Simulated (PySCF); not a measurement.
## Electronic structure of C5H7F3N (SMILES CC/[C]=N/CC(F)(F)F) (doublet) in real space

Input

```
{"job": {"kind": "epr", "basis": "pcH-1"}, "charge": 0, "multiplicity": 2}
C     -2.303268    -0.668682    -0.762908
C     -1.904636     0.749068    -0.337069
C     -0.575380     0.850611     0.267952
N      0.226834    -0.052761     0.544751
C      1.534118     0.090055     1.102063
C      2.572046    -0.163874     0.012763
F      2.488094    -1.392905    -0.505902
F      3.820853    -0.032828     0.490946
F      2.461318     0.697055    -1.006190
H     -2.290648    -1.334894     0.095253
H     -3.301773    -0.662082    -1.193591
H     -1.600560    -1.046458    -1.500434
H     -1.921640     1.420333    -1.200871
H     -2.623166     1.144445     0.387335
H      1.673991    -0.674163     1.873341
H      1.736215     1.086024     1.523600
```

Run with:

```sh
OMP_NUM_THREADS=1 python probes_run.py task.json out
```

Geometry: GFN2-xTB.

Level of theory: UKS B3LYP, pcH-1 on C F H N, non-relativistic, mean-field spin-orbit, GIAO (PySCF).

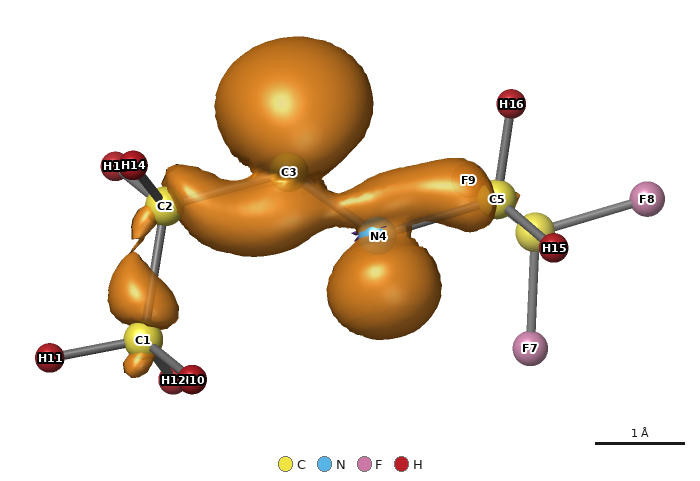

Figure 1. Isosurfaces of the spin density (α minus β) at +0.03 (orange) and −0.03 e/Å³ (purple), seen at a tilt.

Describe the spin distribution.

Answer. The unpaired spin (1 electron) lies mostly on C3 (about 0.6), N4 (about 0.2) and C2 (about 0.1), in electrons by Hirshfeld's partition.

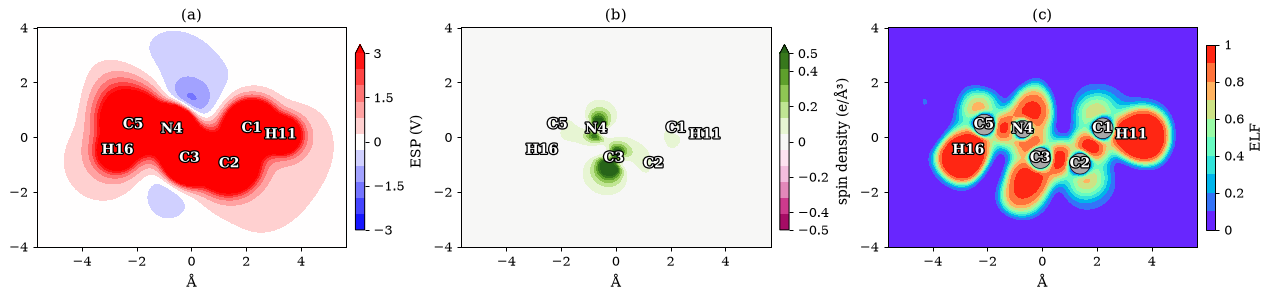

Figure 2. (a) molecular electrostatic potential; (b) spin density; (c) ELF on the plane of atoms C1, C2 and C3. Grey discs cover the atomic cores in the ELF map.

What does the map show?

Answer.
- The plane passes through C, N and H nuclei.
- C–N (1.24 Å): the ELF peaks at about 0.90 between the atoms (a multiple bond).
- C–C (1.46 Å): the ELF peaks at about 0.95 between the atoms (localised, covalent bonding).
- C–H (1.09 Å): the ELF climbs to about 1 towards the hydrogen, as it does in any bond to H: an ordinary covalent bond to hydrogen.
- C–N (1.43 Å): the ELF peaks at about 0.95 between the atoms, as expected for localised, covalent bonding.
- C–C (1.53 Å): the ELF peaks at about 0.95 between the atoms: a covalent bond.
- The ELF also peaks beside C3 and N4, away from the bonds: non-bonding electrons, paired or unpaired.
- In this plane, outside the dense part of the molecule, the potential is most negative (−1.4 V) near N4.

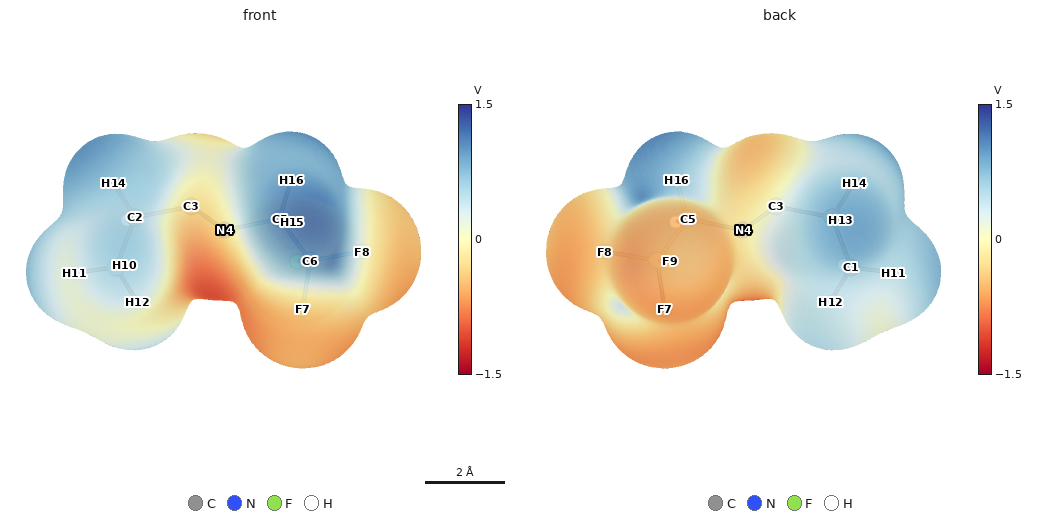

Figure 3. The electrostatic potential painted on the density surface at 0.002 e/bohr³, seen from the front and from behind; red is negative and blue positive.

Describe the electrostatic potential map.

Answer. The most negative region (about −1.0 V) lies over N4, the most positive (about +1.2 V) over H15. N4 is a likely acceptor of a hydrogen bond.

The PySCF run behind this (16 atoms in its input) took 96 s (wall time) on one thread of Arm Neoverse V1, with a peak memory of 1 GiB. The host was shared, so the time is rough.
